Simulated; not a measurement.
# Is the response still linear at 0.35 V/Å? MoSi2N4 under honeycomb AsN, AA

The dipole of a slab grows in proportion to a weak field along its normal. Does the weak-field slope carry to a strong field?

**Method.** Plane waves with PAW datasets (the program's set soft_2), PBE-D4; atoms held at their relaxed places, 18 Å of vacuum, dipole correction, cell area 7.26 Å², 18×18 k-points, smearing 0.02585 eV. Without field the slab has a gap of 0.09 eV.

```tsv
run	field (V/Å)	dipole (e·Å)
run 1	−0.10	0.01649
run 2	0.00	0.06624
run 3	0.10	0.11452
run 4	0.35	?
```

Q: Estimate the withheld value from the rows shown.

A least-squares line through the 3 rows shown has slope 0.490150 and intercept 0.065750; no row lies more than 0.00049 e·Å off it. A perfect conductor with that slope would be 180.95 × 0.49015 / 7.26 = 12.22 Å thick. At 0.35 it gives 0.490150 × 0.35 + 0.065750 = 0.23730 e·Å, beyond the rows fitted. Rounding and scatter of the rows alone allow about ±0.00171 e·Å there.

The run itself gives 0.22625 e·Å: a miss of −0.01105 e·Å. That is 6.5 % of the induced dipole, a departure from the straight line; meanwhile the gap has gone from 0.09 eV to 0.56 eV.

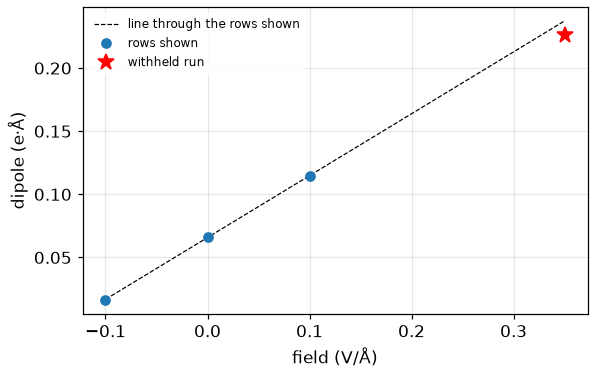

The fit and the withheld run.

**Limits.** Ions are held, so this is the electronic response. Of the series that stay linear within 1 %, this collection keeps about one in seven, and it keeps all that bend. With a small gap or none the response hangs on mesh and smearing, which were not varied here.

Wall times in the study that this comes from, which may hold more runs than are used here (PBE-D4, Si2MoAsN5, 9 atoms, cutoff 420 eV), all on 4 threads of Arm Neoverse V2, shared host:

| run | k-mesh | runs | wall time |
| --- | --- | --- | --- |
| cell relaxation | 12×12×1 | 1 | 97 s |
| SCF, bands and DOS | 18×18×1 | 2 | 33 to 35 s each |
| SCF and bands | 18×18×1 | 4 | 18 to 19 s each |
| relaxation of atoms | 12×12×1 | 2 | 21 to 25 s each |

[Logs are printed without paths, hosts, clocks, repeated set-up lines and the standing remarks that a program may print on its own settings, such as how far it seeks lower states.]
